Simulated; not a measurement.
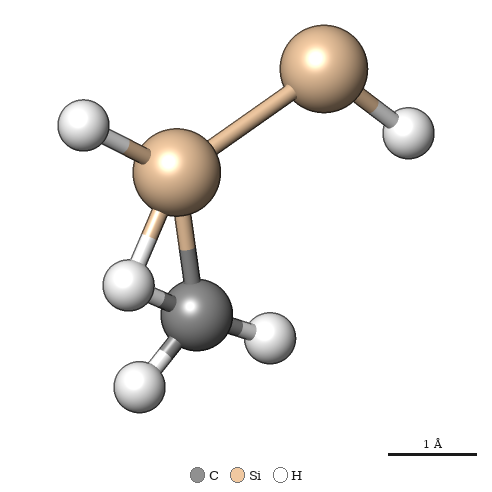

The structure as it stands in the input.

Input:

```yaml
crystal:
  periodic: [false, false, false]
  atoms:
    - {symbol: C, position_ang: [-1.079817, 0.829970, -0.796862]}
    - {symbol: Si, position_ang: [0.288900, 0.864597, 0.268345]}
    - {symbol: Si, position_ang: [0.870507, -1.270422, 0.611870]}
    - {symbol: H, position_ang: [-1.480788, -0.112384, -1.158937]}
    - {symbol: H, position_ang: [-1.601295, 1.714013, -1.154780]}
    - {symbol: H, position_ang: [0.960885, 2.034921, 0.852236]}
    - {symbol: H, position_ang: [-0.637639, 1.702480, -0.388443]}
    - {symbol: H, position_ang: [0.061809, -2.297970, -0.073797]}
basis:
  gaussian: {orbitals: def2-SVP}
total_charge: 1
hamiltonian: {xc: pbe, dispersion: d4}
relax: {f_tol: 0.03, max_steps: 250}
```

Command:

```sh
dft run in.yaml --threads 2 --pin off --events-out ev --progress --plain --max-ram 4352MiB
```

What the program printed (its end):

```
mean field -16848.63016114 eV, -619.1757380103 hartree, gradient 2.5e-5 eV, S^2 0.000000; 1 other end points of the search recorded, 0 dependent functions left out
the calculation of the forces begins
reference -16848.63019559 eV, -619.1757392761 hartree; 19, 19 occupied and 56, 56 virtual orbitals, 840 factors
Total energy: -16848.76977031 eV, -619.1808685526 hartree
Atom 0 at    -1.173998     1.037223    -0.809310 Å, force    -0.019118    -0.025902    -0.008211 eV/Å
Atom 1 at     0.407950     0.378739    -0.078540 Å, force    -0.006406     0.002803     0.000109 eV/Å
Atom 2 at     1.385230    -1.702940    -0.001332 Å, force    -0.003594     0.004228     0.003011 eV/Å
Atom 3 at    -1.708286     0.273678    -1.406072 Å, force    -0.002328     0.006370    -0.005761 eV/Å
Atom 4 at    -0.903342     1.887254    -1.473547 Å, force     0.005689     0.009804     0.003486 eV/Å
Atom 5 at     1.084877     1.234828     0.966027 Å, force     0.009840    -0.001742     0.005996 eV/Å
Atom 6 at    -1.826944     1.423248     0.001144 Å, force     0.008983     0.002469     0.000083 eV/Å
Atom 7 at     0.117074    -1.066825     0.961262 Å, force     0.006934     0.001971     0.001287 eV/Å
Dipole moment:     0.074291    -0.089168    -0.036389 e Å
```

The run behind this (8 atoms in its input) took 25 s of wall time on 2 threads of Arm Neoverse V1. The host was shared, and the program was a development build.
